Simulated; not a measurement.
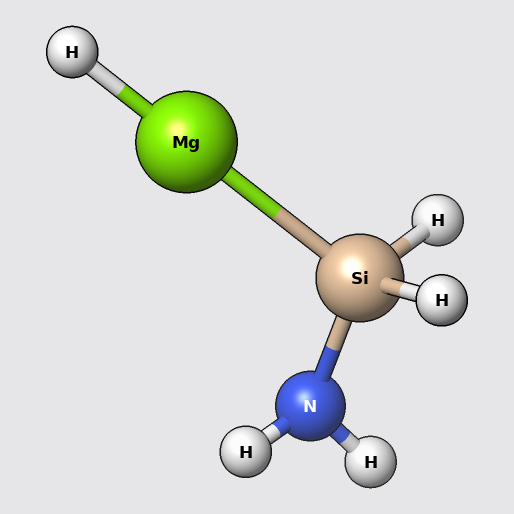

A ball-and-stick model of a molecule. Every bond is drawn as one stick, whatever its order.

Computed geometry: PBE0-D4/def2-TZVP optimisation. No frequency run is at hand to confirm it as a minimum.

Count the atoms of each element.

H₅MgNSi, 8 atoms: 5 hydrogen, 1 magnesium, 1 nitrogen and 1 silicon.

How many sets of symmetry-equivalent atoms are there?

8: 1 N, 1 Si, 1 Mg, 1 H, 1 H, 1 H, 1 H, 1 H.

The PBE0-D4/def2-TZVP relaxation behind this (8 atoms in its input) took 12 s on 2 threads of AMD EPYC 9R45. The host was shared, and the program was a development build.
